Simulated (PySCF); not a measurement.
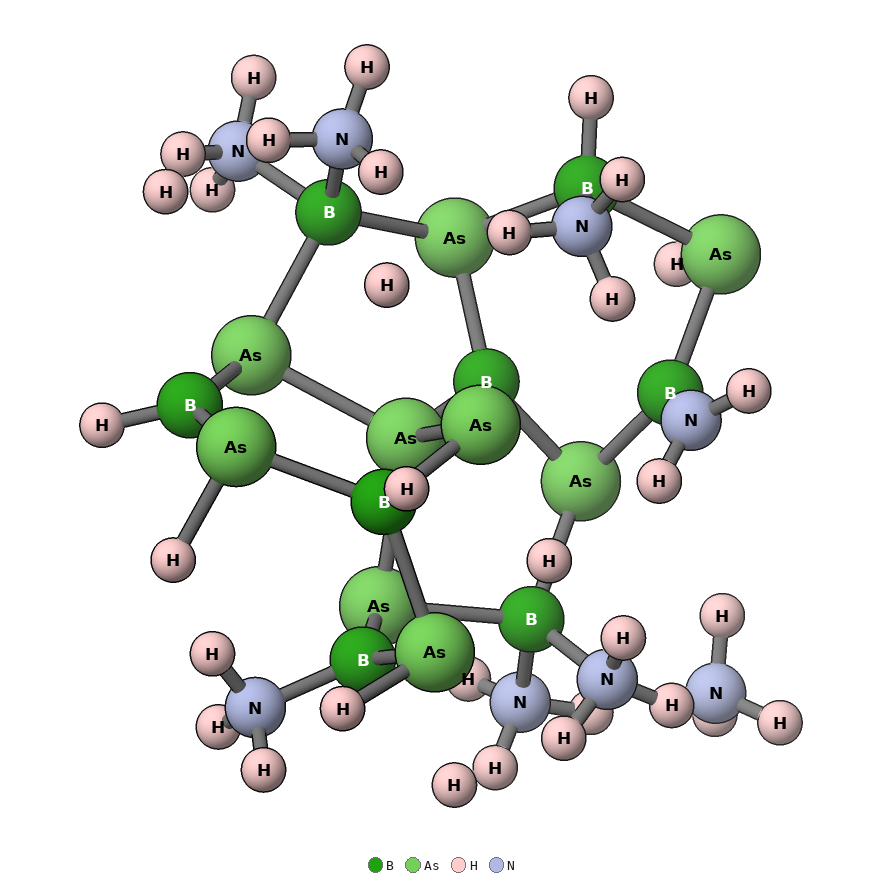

The computed structure is the end point of a GFN2-xTB optimisation. No frequency run is at hand to confirm it as a minimum. Properties computed with PBE/def2-SVP, gas phase (PySCF 2.14.0). Excitations: vertical, linear response.

**Estimate the HOMO energy (Kohn–Sham orbital).**

−3.33 eV.

**Give the lowest vertical singlet excitation at this level.**

0.94 eV.

**Estimate the dipole moment.**

12.00 D.

**Estimate the mean static polarisability.**

521.9 bohr³.

The geometry is semi-empirical. Around As, B such bond lengths and angles can be off by a tenth of an ångström or more and by several degrees, and values that hang on the shape move with them.

Run time: the TDDFT PBE/def2-SVP run behind this (58 atoms in its input) took 2.1 min of wall time on 4 threads of Arm Neoverse N1, with a peak memory of 2.9 GiB. The host was shared with other jobs, which can slow a run.
